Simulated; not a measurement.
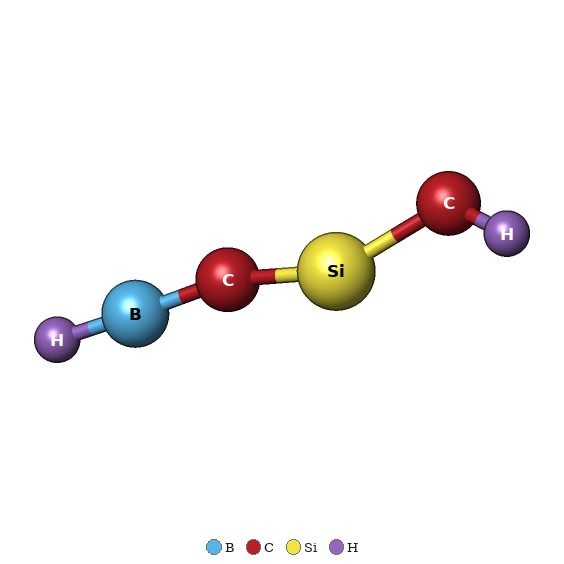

A ball-and-stick model of a molecule. Every bond is drawn as one stick, whatever its order.

The species has charge +1 and is a spin singlet. The geometry was computed by an optimisation with PBE0-D4/def2-TZVP. No frequency run is at hand to confirm it as a minimum.

Identify the structure.

Formula C2H2BSi(+). All atoms lie on one plane. Coordination, clear cases only: 1 B linear; 1 Si bent; 1 C bent.

Run time: the PBE0-D4/def2-TZVP run behind this (6 atoms in its input) took 21 s on 2 threads of Arm Neoverse V1. The host was shared with other jobs. The program was a development build.
